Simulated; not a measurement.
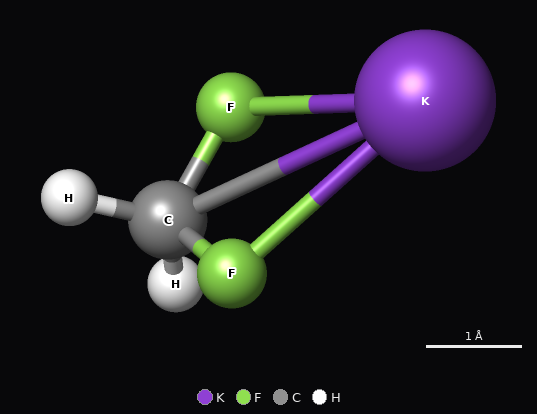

Figure 1. The structure as given in the input (ball-and-stick view, seen at a tilt). Sticks mark near contacts.

**Run report: CH₂F₂K (charge +1), geometry relaxation**

The run: geometry relaxation of CH₂F₂K, charge +1. Method and program: RKS PBE0-D4/def2-SVPD.

What the program printed
```
The last accepted step is kept in [file] (removed where the run ends without a failure and the disk answers)
Engine: dft, aarch64-unknown-linux-gnu
Functional definition: PBE0
  parameter a = 0.25
  parameter kappa = 0.804
  parameter beta = 0.06672455060314922
  exchange = (1 - a)*pbe_x(kappa = kappa, mu = beta*pi^2/3) + a*exact_x
  correlation = pbe_c(beta = beta)
1139 factors; integrals over basis functions are off by at most 3.8e-4 eV
mean field evaluation 1: about -22797.7014 eV, gradient 7.2e1 eV
mean field evaluation 2: about -22790.2573 eV, gradient 1.0e2 eV
mean field evaluation 4: about -22806.0122 eV, gradient 3.0e0 eV
mean field evaluation 8: about -22806.0442 eV, gradient 2.4e-2 eV
mean field -22806.04419117 eV, -838.1066655334 hartree, gradient 4.0e-5 eV, S^2 0.000000; 0 other end points of the search recorded, 0 dependent functions left out
the calculation of the forces begins
reference -22806.04422381 eV, -838.1066667332 hartree; 22, 22 occupied and 87, 87 virtual orbitals, 1139 factors
relax step   1: F+E_penalty+E_count = -22806.09265532 eV  Δ(F+E_penalty+E_count) = +0.000e0 eV  max|allowed force component| = 7.091e-1 eV/Å  Δτ_max = 0.0000 Å  (23 SCF iters, accepted)
these checks for a lower state are left out or cut short: starts, cluster_reference, orbital_swaps, neighbouring_geometries, increment
1139 factors; integrals over basis functions are off by at most 3.9e-4 eV
mean field evaluation 16: about -22806.0457 eV, gradient 2.9e-3 eV
mean field -22806.05982220 eV, -838.1072399632 hartree, gradient 1.2e-5 eV, S^2 0.000000; 0 other end points of the search recorded, 0 dependent functions left out
the calculation of the forces begins
reference -22806.05985491 eV, -838.1072411655 hartree; 22, 22 occupied and 87, 87 virtual orbitals, 1139 factors
relax step   2: F+E_penalty+E_count = -22806.10839410 eV  Δ(F+E_penalty+E_count) = -1.574e-2 eV  max|allowed force component| = 3.408e-1 eV/Å  Δτ_max = 0.0168 Å  (28 SCF iters, accepted)
these checks for a lower state are left out or cut short: starts, cluster_reference, orbital_swaps, neighbouring_geometries, increment
1139 factors; integrals over basis functions are off by at most 3.9e-4 eV
mean field -22806.06289209 eV, -838.1073527797 hartree, gradient 1.2e-5 eV, S^2 0.000000; 0 other end points of the search recorded, 0 dependent functions left out
the calculation of the forces begins
reference -22806.06292482 eV, -838.1073539823 hartree; 22, 22 occupied and 87, 87 virtual orbitals, 1139 factors
relax step   3: F+E_penalty+E_count = -22806.11151782 eV  Δ(F+E_penalty+E_count) = -3.124e-3 eV  max|allowed force component| = 4.192e-2 eV/Å  Δτ_max = 0.0076 Å  (27 SCF iters, accepted)
these checks for a lower state are left out or cut short: starts, cluster_reference, orbital_swaps, neighbouring_geometries, increment
1139 factors; integrals over basis functions are off by at most 3.9e-4 eV
mean field evaluation 32: about -22806.0630 eV, gradient 5.4e-5 eV
mean field -22806.06295664 eV, -838.1073551520 hartree, gradient 5.4e-5 eV, S^2 0.000000; 0 other end points of the search recorded, 0 dependent functions left out
the calculation of the forces begins
reference -22806.06298935 eV, -838.1073563540 hartree; 22, 22 occupied and 87, 87 virtual orbitals, 1139 factors
relax step   4: F+E_penalty+E_count = -22806.11156936 eV  Δ(F+E_penalty+E_count) = -5.154e-5 eV  max|allowed force component| = 1.039e-2 eV/Å  Δτ_max = 0.0027 Å  (19 SCF iters, accepted)
these checks for a lower state are left out or cut short: starts, cluster_reference, orbital_swaps, neighbouring_geometries, increment
1139 factors; integrals over basis functions are off by at most 3.9e-4 eV
mean field -22806.06296610 eV, -838.1073554996 hartree, gradient 2.4e-5 eV, S^2 0.000000; 0 other end points of the search recorded, 0 dependent functions left out
the calculation of the forces begins
reference -22806.06299880 eV, -838.1073567014 hartree; 22, 22 occupied and 87, 87 virtual orbitals, 1139 factors
relax step   5: F+E_penalty+E_count = -22806.11157388 eV  Δ(F+E_penalty+E_count) = -4.520e-6 eV  max|allowed force component| = 2.370e-4 eV/Å  Δτ_max = 0.0010 Å  (18 SCF iters, accepted)
```

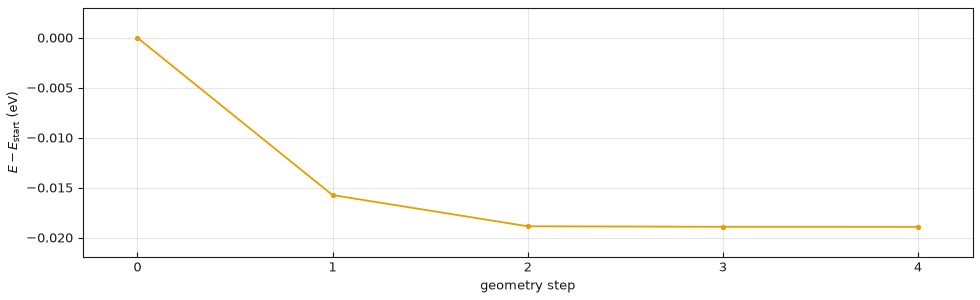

Figure 2. Progress of the relaxation, step by step (the first geometry is step 0 here and step 1 in the log).

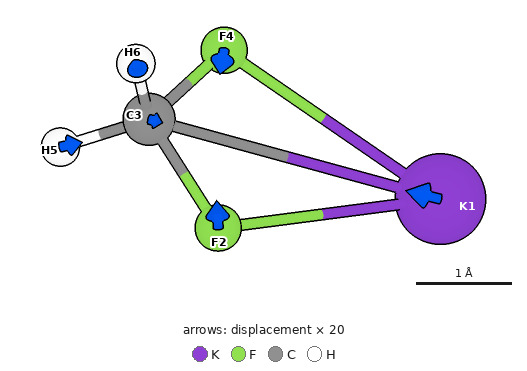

Figure 3. The starting structure with the displacements as blue arrows, magnified 20 times (ball-and-stick view, seen at a tilt). The two geometries are laid on each other by the best rigid fit. The largest move after the best rigid fit is that of K1, 0.021 Å. By element the largest moves are K 0.021 Å, F 0.017 Å, H 0.013 Å, C 0.008 Å. Among the contacts that change: K1–C3 3.391 → 3.362 Å, K1–F2 2.781 → 2.757 Å, C3–F4 1.387 → 1.368 Å, C3–H5 1.106 → 1.097 Å. After 4 geometry steps the energy has fallen by 0.019 eV. Largest force component: 0.71 eV/Å at the start, 0.00024 eV/Å at the end. (Atoms are counted from 1 in the order of the input.)

```
1139 factors; integrals over basis functions are off by at most 3.9e-4 eV
mean field -22806.06296610 eV, -838.1073554996 hartree, gradient 2.4e-5 eV, S^2 0.000000; 1 other end points of the search recorded, 0 dependent functions left out
the calculation of the forces begins
reference -22806.06299880 eV, -838.1073567014 hartree; 22, 22 occupied and 87, 87 virtual orbitals, 1139 factors
Total energy: -22806.11160658 eV, -838.1091430040 hartree
Atom 0 at     0.087062     0.330146    -2.701402 Å, force     0.000000    -0.000041     0.000027 eV/Å
Atom 1 at     0.112685    -1.052140    -0.316505 Å, force     0.000013    -0.000017    -0.000190 eV/Å
Atom 2 at    -0.020402    -0.077450     0.633689 Å, force    -0.000027     0.000237     0.000071 eV/Å
Atom 3 at    -0.100500     1.098126    -0.060764 Å, force     0.000013    -0.000100    -0.000010 eV/Å
Atom 4 at    -0.957044    -0.235554     1.182345 Å, force    -0.000015    -0.000041     0.000050 eV/Å
Atom 5 at     0.878300    -0.063129     1.262538 Å, force     0.000016    -0.000038     0.000052 eV/Å
Dipole moment:     0.030020     0.113886    -0.931543 e Å
```

Trajectory as extended XYZ (Å, eV, eV/Å), 5 frames, from step=1 to step=5
```
6
Properties=species:S:1:pos:R:3:forces:R:3 step=1 energy=-22806.09266
K     0.0882    0.3330   -2.7218   -0.0016  -0.0057   0.0449
F     0.1139   -1.0687   -0.3202   -0.0777   0.6154   0.4590
C    -0.0207   -0.0786    0.6420    0.0144   0.0547  -0.4389
F    -0.1025    1.1146   -0.0610    0.0536  -0.7090   0.3027
H    -0.9675   -0.2374    1.1904    0.2761   0.0477  -0.1724
H     0.8887   -0.0629    1.2705   -0.2647  -0.0032  -0.1954
6
Properties=species:S:1:pos:R:3:forces:R:3 step=2 energy=-22806.10839
K     0.0874    0.3309   -2.7052   -0.0005  -0.0017   0.0130
F     0.1131   -1.0579   -0.3183   -0.0321   0.2427   0.2145
C    -0.0206   -0.0782    0.6391    0.0110   0.0428  -0.3408
F    -0.1012    1.1039   -0.0615    0.0205  -0.2883   0.1524
H    -0.9621   -0.2360    1.1828    0.0779   0.0096  -0.0163
H     0.8835   -0.0626    1.2630   -0.0768  -0.0050  -0.0229
6
Properties=species:S:1:pos:R:3:forces:R:3 step=3 energy=-22806.11152
K     0.0870    0.3298   -2.6976    0.0002   0.0006  -0.0057
F     0.1126   -1.0522   -0.3166    0.0001  -0.0016   0.0022
C    -0.0204   -0.0775    0.6340    0.0013   0.0058  -0.0419
F    -0.1006    1.0981   -0.0610   -0.0001   0.0006   0.0029
H    -0.9578   -0.2354    1.1805   -0.0031  -0.0029   0.0212
H     0.8793   -0.0628    1.2606    0.0017  -0.0025   0.0214
6
Properties=species:S:1:pos:R:3:forces:R:3 step=4 energy=-22806.11157
K     0.0871    0.3301   -2.7004    0.0000   0.0001  -0.0015
F     0.1127   -1.0522   -0.3165    0.0001  -0.0004  -0.0006
C    -0.0204   -0.0775    0.6337    0.0003   0.0017  -0.0104
F    -0.1005    1.0981   -0.0608    0.0000   0.0002  -0.0002
H    -0.9573   -0.2355    1.1818   -0.0011  -0.0009   0.0063
H     0.8786   -0.0630    1.2620    0.0006  -0.0008   0.0064
6
Properties=species:S:1:pos:R:3:forces:R:3 step=5 energy=-22806.11157
K     0.0871    0.3301   -2.7014    0.0000   0.0000   0.0000
F     0.1127   -1.0521   -0.3165    0.0000   0.0000  -0.0002
C    -0.0204   -0.0775    0.6337    0.0000   0.0002   0.0001
F    -0.1005    1.0981   -0.0608    0.0000  -0.0001   0.0000
H    -0.9570   -0.2356    1.1823    0.0000   0.0000   0.0001
H     0.8783   -0.0631    1.2625    0.0000   0.0000   0.0001
```

This output came from the following input.

Input
```yaml
crystal:
  periodic: [false, false, false]
  atoms:
    - { symbol: K, position_ang: [0.088245, 0.333001, -2.721757] }
    - { symbol: F, position_ang: [0.113942, -1.068666, -0.320176] }
    - { symbol: C, position_ang: [-0.020744, -0.078551, 0.641959] }
    - { symbol: F, position_ang: [-0.102495, 1.114609, -0.061028] }
    - { symbol: H, position_ang: [-0.967531, -0.237444, 1.190365] }
    - { symbol: H, position_ang: [0.888684, -0.062949, 1.270537] }
total_charge: 1
basis:
  gaussian: { orbitals: def2-SVPD }
hamiltonian:
  xc: pbe0
  dispersion: d4
output:
  forces: true
relax:
  f_tol: 0.003
  max_steps: 120
```

Command:
```bash
dft run input.yaml --threads 1 --pin off --max-ram 2560MiB --backend cpu --events-out ev --progress --plain --runs-dir out
```

Key numbers

- outcome: converged
- total energy: −22806.1116 eV
- mean-field energy: −22806.0630 eV
- largest force (length of the vector) at the end: under 0.001 eV/Å
- hardware: 1 thread of Arm Neoverse N1, 98 GiB of memory available, shared host
- wall time: 50 s
- peak memory: 0.23 GiB
